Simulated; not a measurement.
# Run report: BN₂H₅Cl, geometry relaxation

BN₂H₅Cl, multiplicity 2, computed with UKS LDA/def2-SVP.

The input holds or restrains some coordinates. It belongs to a series of runs on one base structure; here: pulled along the bonds that form and break, towards end B. Figures and captions count atoms from 1; the log counts them from 0 in places.

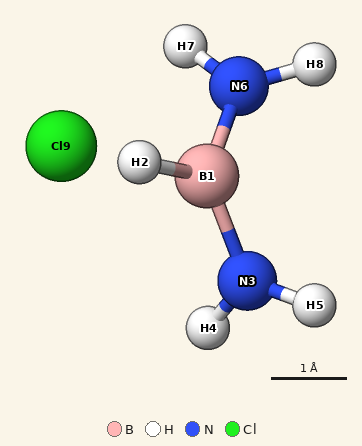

The starting structure (ball-and-stick view, seen at a tilt; atoms are numbered from 1 in the order of the input).

Input file
```yaml
crystal:
  periodic: [false, false, false]
  atoms:
    - { symbol: B, position_ang: [0.0, 0.0, 0.0] }
    - { symbol: H, position_ang: [0.0, 0.0, 1.44] }
    - { symbol: "N", position_ang: [1.3423, 0.0, -0.775] }
    - { symbol: H, position_ang: [1.8089, -0.9179, -1.0268] }
    - { symbol: H, position_ang: [1.7937, 0.9179, -1.0532] }
    - { symbol: "N", position_ang: [-1.3423, 0.0, -0.775] }
    - { symbol: H, position_ang: [-2.0112, -0.8164, -0.6764] }
    - { symbol: H, position_ang: [-1.5914, 0.8164, -1.4036] }
    - { symbol: Cl, position_ang: [0.0, 0.0, 3.11] }
magnetization:
  spin_polarized: true
  initial_magnetization: 1
basis:
  gaussian: { orbitals: def2-SVP }
hamiltonian:
  xc: lda
relax:
  f_tol: 0.15
  max_steps: 25
  restrain:
    - { distance: [1, 8], at: 1.37, k: 30.0 }
    - { distance: [0, 1], at: 2.39, k: 30.0 }
```

Hardware: 2 threads of Arm Neoverse V1, 24 GiB of memory available, shared host.

Command:
```bash
dft run input.yaml --threads 2 --pin off --max-ram 3072MiB --backend cpu --events-out ev --progress --plain --runs-dir out
```

The program's output
```
The last accepted step is kept in [file] (removed where the run ends without a failure and the disk answers)
Engine: dft, aarch64-unknown-linux-gnu
Functional definition: SPW92
  exchange = slater_x
  correlation = pw_c
983 factors; their error is unknown
mean field evaluation 1: about -16166.7106 eV, gradient 5.5e1 eV
mean field evaluation 2: about -16101.9234 eV, gradient 1.1e2 eV
mean field evaluation 4: about -16178.6574 eV, gradient 6.7e0 eV
mean field evaluation 8: about -16178.8910 eV, gradient 1.5e-1 eV
mean field evaluation 16: about -16178.8456 eV, gradient 3.9e-4 eV
mean field evaluation 32: about -16177.7539 eV, gradient 2.6e0 eV
mean field -16178.84558423 eV, -594.5616088050 hartree, gradient 1.2e-5 eV, S^2 0.751245; 4 other end points of the search recorded, 0 dependent functions left out
the calculation of the forces begins
reference -16178.84561772 eV, -594.5616100360 hartree; 21, 20 occupied and 64, 65 virtual orbitals, 983 factors
relax step   1: F+E_penalty+E_count = -16178.84558423 eV  Δ(F+E_penalty+E_count) = +0.000e0 eV  max|allowed force component| = 3.387e0 eV/Å  E_restraint = 14.88750000 eV  max|allowed force component, restraints' pulls added| = 3.729e1 eV/Å  Δτ_max = 0.0000 Å  (87 SCF iters, accepted)
  distance H 1 - Cl 8 = 1.6700 Å
  distance B 0 - H 1 = 1.4400 Å
these checks for a lower state are left out or cut short: starts, cluster_reference, orbital_swaps, neighbouring_geometries, increment
983 factors; their error is unknown
mean field -16179.29957079 eV, -594.5782925035 hartree, gradient 2.4e-5 eV, S^2 0.751698; 0 other end points of the search recorded, 0 dependent functions left out
[... from here on the field's lines of each further geometry are left out, up to the last ...]
relax step   2: F+E_penalty+E_count = -16179.29957079 eV  Δ(F+E_penalty+E_count) = -4.540e-1 eV  max|allowed force component| = 1.839e0 eV/Å  E_restraint = 5.14642262 eV  max|allowed force component, restraints' pulls added| = 2.006e1 eV/Å  Δτ_max = 0.1949 Å  (34 SCF iters, accepted)
relax step   3: F+E_penalty+E_count = -16179.55610075 eV  Δ(F+E_penalty+E_count) = -2.565e-1 eV  max|allowed force component| = 2.499e0 eV/Å  E_restraint = 0.71004969 eV  max|allowed force component, restraints' pulls added| = 6.044e0 eV/Å  Δτ_max = 0.1949 Å  (34 SCF iters, accepted)
relax step   4: F+E_penalty+E_count = -16179.98218346 eV  Δ(F+E_penalty+E_count) = -4.261e-1 eV  max|allowed force component| = 1.285e0 eV/Å  E_restraint = 0.02394192 eV  max|allowed force component, restraints' pulls added| = 1.313e0 eV/Å  Δτ_max = 0.1957 Å  (34 SCF iters, accepted)
relax step   5: F+E_penalty+E_count = -16180.19444246 eV  Δ(F+E_penalty+E_count) = -2.123e-1 eV  max|allowed force component| = 2.277e0 eV/Å  E_restraint = 0.00098248 eV  max|allowed force component, restraints' pulls added| = 2.277e0 eV/Å  Δτ_max = 0.1946 Å  (34 SCF iters, accepted)
relax step   6: F+E_penalty+E_count = -16180.29091495 eV  Δ(F+E_penalty+E_count) = -9.647e-2 eV  max|allowed force component| = 1.468e0 eV/Å  E_restraint = 0.00175444 eV  max|allowed force component, restraints' pulls added| = 1.468e0 eV/Å  Δτ_max = 0.1944 Å  (31 SCF iters, accepted)
relax step   7: F+E_penalty+E_count = -16180.40448672 eV  Δ(F+E_penalty+E_count) = -1.136e-1 eV  max|allowed force component| = 9.250e-1 eV/Å  E_restraint = 0.00154810 eV  max|allowed force component, restraints' pulls added| = 9.250e-1 eV/Å  Δτ_max = 0.0891 Å  (30 SCF iters, accepted)
relax step   8: F+E_penalty+E_count = -16180.50211418 eV  Δ(F+E_penalty+E_count) = -9.763e-2 eV  max|allowed force component| = 4.869e-1 eV/Å  E_restraint = 0.01352043 eV  max|allowed force component, restraints' pulls added| = 4.264e-1 eV/Å  Δτ_max = 0.1946 Å  (34 SCF iters, accepted)
relax step   9: F+E_penalty+E_count = -16180.51939623 eV  Δ(F+E_penalty+E_count) = -1.728e-2 eV  max|allowed force component| = 4.926e-1 eV/Å  E_restraint = 0.00616383 eV  max|allowed force component, restraints' pulls added| = 1.983e-1 eV/Å  Δτ_max = 0.1219 Å  (30 SCF iters, accepted)
relax step  10: F+E_penalty+E_count = -16180.55193446 eV  Δ(F+E_penalty+E_count) = -3.254e-2 eV  max|allowed force component| = 4.038e-1 eV/Å  E_restraint = 0.00754216 eV  max|allowed force component, restraints' pulls added| = 1.138e-1 eV/Å  Δτ_max = 0.2000 Å  (34 SCF iters, accepted)
relax step  11: F+E_penalty+E_count = -16180.54461254 eV  Δ(F+E_penalty+E_count) = +7.322e-3 eV  max|allowed force component| = 7.191e-1 eV/Å  E_restraint = 0.00408786 eV  max|allowed force component, restraints' pulls added| = 6.809e-1 eV/Å  Δτ_max = 0.1782 Å  (30 SCF iters, rejected (line search))
relax step  12: F+E_penalty+E_count = -16180.55757139 eV  Δ(F+E_penalty+E_count) = -5.637e-3 eV  max|allowed force component| = 5.484e-1 eV/Å  E_restraint = 0.00623503 eV  max|allowed force component, restraints' pulls added| = 2.988e-1 eV/Å  Δτ_max = 0.0867 Å  (29 SCF iters, accepted)
relax step  13: F+E_penalty+E_count = -16180.56626420 eV  Δ(F+E_penalty+E_count) = -8.693e-3 eV  max|allowed force component| = 4.967e-1 eV/Å  E_restraint = 0.00704512 eV  max|allowed force component, restraints' pulls added| = 1.236e-1 eV/Å  Δτ_max = 0.0999 Å  (30 SCF iters, accepted)
relax step  14: F+E_penalty+E_count = -16180.56172695 eV  Δ(F+E_penalty+E_count) = +4.537e-3 eV  max|allowed force component| = 6.674e-1 eV/Å  E_restraint = 0.00372537 eV  max|allowed force component, restraints' pulls added| = 5.051e-1 eV/Å  Δτ_max = 0.1441 Å  (30 SCF iters, rejected (line search))
relax step  15: F+E_penalty+E_count = -16180.57184217 eV  Δ(F+E_penalty+E_count) = -5.578e-3 eV  max|allowed force component| = 4.221e-1 eV/Å  E_restraint = 0.00878976 eV  max|allowed force component, restraints' pulls added| = 1.122e-1 eV/Å  Δτ_max = 0.0688 Å  (30 SCF iters, accepted)
relax step  16: F+E_penalty+E_count = -16180.56996817 eV  Δ(F+E_penalty+E_count) = +1.874e-3 eV  max|allowed force component| = 5.934e-1 eV/Å  E_restraint = 0.00478949 eV  max|allowed force component, restraints' pulls added| = 3.106e-1 eV/Å  Δτ_max = 0.0750 Å  (29 SCF iters, accepted)
the calculation of the forces begins
reference -16180.57770733 eV, -594.6252631548 hartree; 21, 20 occupied and 64, 65 virtual orbitals, 983 factors
relax step  17: F+E_penalty+E_count = -16180.57767533 eV  Δ(F+E_penalty+E_count) = -7.707e-3 eV  max|allowed force component| = 4.852e-1 eV/Å  E_restraint = 0.00685593 eV  max|allowed force component, restraints' pulls added| = 5.363e-2 eV/Å  Δτ_max = 0.1125 Å  (29 SCF iters, accepted)
  distance H 1 - Cl 8 = 1.3550 Å
  distance B 0 - H 1 = 2.3747 Å
983 factors; their error is unknown
mean field evaluation 160: about -16180.4879 eV, gradient 4.9e0 eV
```

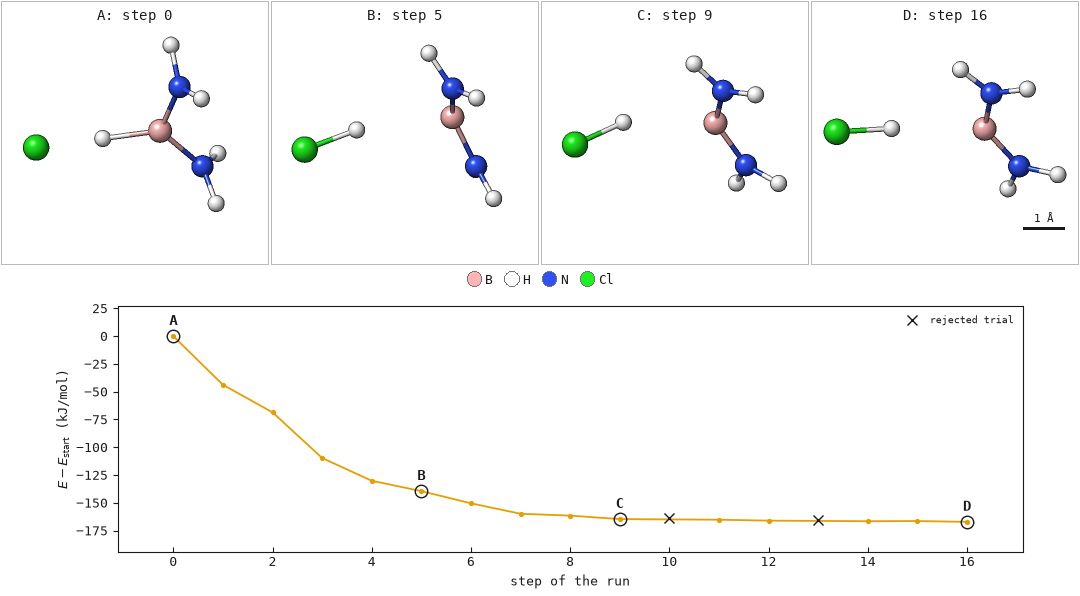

Frames of the restrained relaxation (ball-and-stick view, seen at a tilt) above the curves, on which the letters mark them (the first geometry is step 0 here and step 1 in the log).

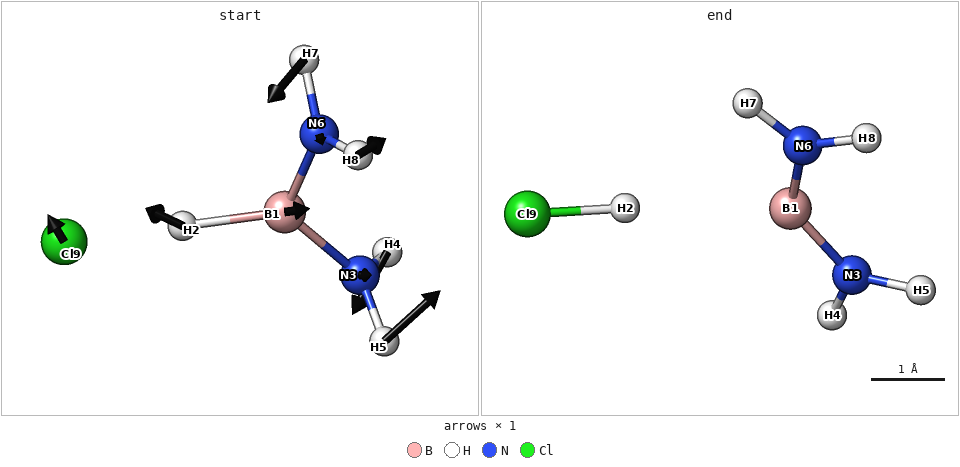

Before (left) and after (right) the restrained relaxation, at one scale (ball-and-stick view, seen at a tilt). The black arrows give the displacements, at true length. The atom that moves furthest after the best rigid fit is H5 (1.05 Å). Largest moves by element: H 1.05 Å, Cl 0.45 Å, B 0.36 Å, N 0.19 Å. Among the contacts that change: B1–H2 1.440 → 2.375 Å, H2–Cl9 1.670 → 1.355 Å, B1–N3 1.550 → 1.389 Å, N3–H4 1.060 → 1.020 Å. Among the angles that change: N3–B1–N6 120.0° → 132.4°, H4–N3–H5 120.0° → 113.6°, B1–N3–H5 120.0° → 123.7°. The energy falls by 167.1 kJ/mol in 16 geometry steps. The largest force component goes from 3.4 to 0.49 eV/Å. The line search rejected the trial steps at points 10, 13 (counted from 0) and went back. (Atoms are counted from 1 in the order of the input.)

```
mean field -16180.57767533 eV, -594.6252619790 hartree, gradient 2.1e-5 eV, S^2 0.751937; 1 other end points of the search recorded, 0 dependent functions left out
the calculation of the forces begins
reference -16180.57770733 eV, -594.6252631548 hartree; 21, 20 occupied and 64, 65 virtual orbitals, 983 factors
Total energy: -16180.57770733 eV, -594.6252631548 hartree
Atom 0 at     0.068876    -0.078187    -0.347082 Å, force    -0.007420    -0.072496     0.468080 eV/Å
Atom 1 at     0.024471    -0.530390     1.983762 Å, force    -0.106279     0.166314     0.033988 eV/Å
Atom 2 at     1.308070     0.071420    -0.955384 Å, force     0.001783    -0.002388    -0.021942 eV/Å
Atom 3 at     2.183901    -0.154983    -0.484007 Å, force    -0.003340     0.001265     0.000591 eV/Å
Atom 4 at     1.435275     0.442014    -1.905136 Å, force     0.004870    -0.003834    -0.006150 eV/Å
Atom 5 at    -1.227388     0.133138    -0.797066 Å, force     0.009223    -0.007110    -0.010991 eV/Å
Atom 6 at    -2.041053     0.021040    -0.191472 Å, force    -0.000398     0.001318     0.013335 eV/Å
Atom 7 at    -1.461101     0.434680    -1.751167 Å, force    -0.000636    -0.002261     0.008299 eV/Å
Atom 8 at    -0.291050    -0.338732     3.287552 Å, force     0.102198    -0.080808    -0.485212 eV/Å
Dipole moment:     0.065178     0.137499    -0.929058 e Å
```

Trajectory as extended XYZ (Å, eV, eV/Å), 12 of the 17 frames kept, from step=1 to step=17
```
9
Properties=species:S:1:pos:R:3:forces:R:3 step=1 energy=-16178.84558
B     0.0000    0.0000    0.0000   -0.3329  -0.4986  -3.3869
H     0.0000    0.0000    1.4400   -0.0151  -0.2751  -0.2145
N     1.3423    0.0000   -0.7750   -1.8660   0.7779   1.1994
H     1.8089   -0.9179   -1.0268   -0.5952   1.4224   0.3198
H     1.7937    0.9179   -1.0532   -0.2089  -1.4532   0.4669
N    -1.3423    0.0000   -0.7750    2.1964  -0.1347   1.5977
H    -2.0112   -0.8164   -0.6764    0.4502   1.6152   0.2745
H    -1.5914    0.8164   -1.4036    0.3850  -1.4821   0.4167
Cl    0.0000    0.0000    3.1100   -0.0136   0.0283  -0.6736
9
Properties=species:S:1:pos:R:3:forces:R:3 step=2 energy=-16179.29957
B    -0.0023   -0.0089   -0.1761   -0.3768  -1.5095  -1.0862
H    -0.0003   -0.0043    1.6349   -0.0292  -0.3228   0.0310
N     1.3427    0.0063   -0.7833   -1.4105   0.9119   0.4543
H     1.8045   -0.9035   -1.0244   -0.3905   1.0694   0.3148
H     1.7958    0.9075   -1.0492    0.0302  -0.8902   0.0794
N    -1.3414    0.0006   -0.7810    1.8391   0.3987   0.6386
H    -2.0088   -0.7999   -0.6697    0.3440   1.2615   0.3943
H    -1.5900    0.8018   -1.4046   -0.0088  -1.0083  -0.1072
Cl   -0.0002    0.0004    3.0934    0.0025   0.0894  -0.7191
9
Properties=species:S:1:pos:R:3:forces:R:3 step=4 energy=-16179.98218
B    -0.0055   -0.2261   -0.4755    0.0829  -1.2847   0.0709
H    -0.0027   -0.0632    1.8951   -0.0049  -0.2355  -0.0520
N     1.3294    0.0298   -0.8343   -0.6601   0.1617   0.1551
H     1.8808   -0.8291   -0.9769    0.1524   0.5289   0.3038
H     1.7635    0.9242   -1.0915    0.0747  -0.0715  -0.2751
N    -1.3264    0.0260   -0.8223    0.4546   0.4385   0.0150
H    -2.0509   -0.6782   -0.6165    0.1633   0.5722   0.1355
H    -1.5899    0.7913   -1.4628   -0.2610  -0.1654  -0.1122
Cl    0.0016    0.0253    3.2247   -0.0020   0.0558  -0.2411
9
Properties=species:S:1:pos:R:3:forces:R:3 step=5 energy=-16180.19444
B     0.0056   -0.3364   -0.5444   -0.7073  -1.0236   0.8654
H    -0.0074   -0.2435    1.8511    0.0102   0.0774   0.7601
N     1.2707    0.0333   -0.8553    2.2775  -0.5172  -0.2552
H     1.9616   -0.7616   -0.8132   -0.4620   1.2535   0.0449
H     1.6452    0.9426   -1.1655   -0.0728  -0.1832  -0.1154
N    -1.2718    0.0363   -0.8367   -1.5833  -0.0077   0.0498
H    -2.0679   -0.5461   -0.4939    0.6087   0.7441  -0.2666
H    -1.5339    0.7936   -1.4877   -0.0619  -0.1234   0.0391
Cl   -0.0020    0.0819    3.1854   -0.0091  -0.2199  -1.1220
9
Properties=species:S:1:pos:R:3:forces:R:3 step=7 energy=-16180.40449
B    -0.0256   -0.3993   -0.5341    0.3517   0.5004   0.2510
H     0.0167   -0.4500    1.8585    0.0363   0.2675   0.4454
N     1.2886    0.0443   -0.8080   -0.2643  -0.9250   0.2039
H     2.0592   -0.6282   -0.6065   -0.4901   0.7343  -0.1472
H     1.5847    0.9004   -1.3013   -0.1340  -0.1747   0.0464
N    -1.3116    0.0348   -0.8731    0.0621  -0.2853   0.2317
H    -2.1482   -0.4025   -0.4490    0.4616   0.3072  -0.2612
H    -1.5238    0.7880   -1.5429    0.0170  -0.0758   0.0585
Cl    0.0601    0.1126    3.0964   -0.0403  -0.3485  -0.8286
9
Properties=species:S:1:pos:R:3:forces:R:3 step=8 energy=-16180.50211
B    -0.0144   -0.3195   -0.4512    0.0347   0.1145   0.2396
H     0.0016   -0.5436    1.9059    0.0180   0.2062   0.0664
N     1.2686    0.0420   -0.8552    0.2613  -0.1589   0.0884
H     2.0571   -0.5211   -0.5042   -0.1447   0.4160  -0.1890
H     1.5336    0.8301   -1.4754   -0.1488  -0.3746   0.2262
N    -1.2862    0.0538   -0.8659    0.0188   0.2123  -0.1933
H    -2.1180   -0.3144   -0.4053   -0.0852   0.0837   0.0011
H    -1.4842    0.7272   -1.6284    0.0681  -0.2694   0.2475
Cl    0.0417    0.0456    3.1197   -0.0223  -0.2298  -0.4869
9
Properties=species:S:1:pos:R:3:forces:R:3 step=10 energy=-16180.55193
B     0.0099   -0.2234   -0.3752   -0.0066  -0.1046   0.3428
H     0.0122   -0.7066    1.9503   -0.0429   0.3930  -0.0163
N     1.2791    0.0408   -0.8794    0.0305   0.0887  -0.0965
H     2.1330   -0.3160   -0.4466   -0.0753   0.0311   0.0042
H     1.4610    0.6673   -1.6785   -0.0535  -0.1138   0.1045
N    -1.2645    0.0802   -0.8447    0.0154   0.0183   0.0727
H    -2.1043   -0.1042   -0.2914    0.0745   0.0226  -0.0455
H    -1.4524    0.5953   -1.7154    0.0292  -0.0433   0.0380
Cl   -0.0740   -0.0334    3.1210    0.0286  -0.2919  -0.4038
9
Properties=species:S:1:pos:R:3:forces:R:3 step=11 energy=-16180.54461 accepted=F
B     0.0246   -0.1731   -0.3470   -0.0162  -0.0118   0.2310
H     0.0040   -0.6651    1.9750   -0.0702   0.4248   0.2642
N     1.2808    0.0417   -0.9065    0.2920   0.2510  -0.3480
H     2.1603   -0.2182   -0.4405   -0.3253   0.0934  -0.1736
H     1.4180    0.5740   -1.7959   -0.0557  -0.3805   0.5997
N    -1.2491    0.0914   -0.8457   -0.1373   0.0543   0.0631
H    -2.0931   -0.0190   -0.2722    0.1988   0.0215  -0.1618
H    -1.4264    0.5269   -1.7667    0.0486  -0.1327   0.2445
Cl   -0.1191   -0.1585    3.2395    0.0653  -0.3200  -0.7191
9
Properties=species:S:1:pos:R:3:forces:R:3 step=13 energy=-16180.56626
B     0.0261   -0.1709   -0.3680    0.0034  -0.0741   0.4606
H     0.0001   -0.6223    1.9623   -0.0399   0.2788   0.0492
N     1.2859    0.0466   -0.9114   -0.0076   0.0311  -0.0358
H     2.1446   -0.2454   -0.4441   -0.0063   0.0066  -0.0034
H     1.4475    0.5814   -1.7751    0.0016  -0.0412   0.0257
N    -1.2520    0.1047   -0.8359    0.0025   0.0049  -0.0105
H    -2.0873   -0.0525   -0.2708    0.0099   0.0069  -0.0060
H    -1.4462    0.5289   -1.7519   -0.0033  -0.0154   0.0170
Cl   -0.1187   -0.1704    3.2349    0.0395  -0.1977  -0.4967
9
Properties=species:S:1:pos:R:3:forces:R:3 step=14 energy=-16180.56173 accepted=F
B     0.0413   -0.0882   -0.3411    0.0432  -0.0902   0.3342
H     0.0074   -0.6094    1.9760   -0.0844   0.3116   0.2149
N     1.2933    0.0670   -0.9272    0.0354   0.1411  -0.2841
H     2.1579   -0.1663   -0.4342   -0.0571   0.0371  -0.0826
H     1.4408    0.4745   -1.8716   -0.0459  -0.1957   0.4351
N    -1.2433    0.1312   -0.8226   -0.0429   0.0708  -0.2137
H    -2.0731    0.0174   -0.2385    0.0182   0.0128  -0.0285
H    -1.4496    0.4467   -1.7864    0.0495  -0.0917   0.2921
Cl   -0.1746   -0.2728    3.2856    0.0839  -0.1959  -0.6674
9
Properties=species:S:1:pos:R:3:forces:R:3 step=16 energy=-16180.56997
B     0.0418   -0.1106   -0.3537    0.0025  -0.0621   0.4130
H     0.0274   -0.5676    1.9770   -0.1062   0.2296   0.1375
N     1.2933    0.0634   -0.9312    0.0093   0.0113  -0.0254
H     2.1567   -0.1884   -0.4490   -0.0051   0.0137  -0.0204
H     1.4442    0.4914   -1.8546   -0.0086  -0.0381   0.0553
N    -1.2436    0.1216   -0.8258    0.0056   0.0002   0.0104
H    -2.0707   -0.0043   -0.2412    0.0034   0.0047  -0.0019
H    -1.4533    0.4732   -1.7688    0.0047  -0.0157   0.0248
Cl   -0.1959   -0.2788    3.2873    0.0944  -0.1437  -0.5934
9
Properties=species:S:1:pos:R:3:forces:R:3 step=17 energy=-16180.57768
B     0.0689   -0.0782   -0.3471   -0.0074  -0.0725   0.4681
H     0.0245   -0.5304    1.9838   -0.1063   0.1663   0.0340
N     1.3081    0.0714   -0.9554    0.0018  -0.0024  -0.0219
H     2.1839   -0.1550   -0.4840   -0.0033   0.0013   0.0006
H     1.4353    0.4420   -1.9051    0.0049  -0.0038  -0.0062
N    -1.2274    0.1331   -0.7971    0.0092  -0.0071  -0.0110
H    -2.0411    0.0210   -0.1915   -0.0004   0.0013   0.0133
H    -1.4611    0.4347   -1.7512   -0.0006  -0.0023   0.0083
Cl   -0.2910   -0.3387    3.2876    0.1022  -0.0808  -0.4852
```

Results in brief

| quantity | value |
| --- | --- |
| outcome | converged under the restraints of the input |
| total energy | −16180.5777 eV |
| mean-field energy | −16180.5777 eV |
| ⟨S²⟩ | 0.752 |
| largest force (length of the vector) at the end, held atoms and coordinates included | 0.502 eV/Å |
| wall time | 19 s (CPU time 36 s) |
| peak memory | 0.13 GiB |
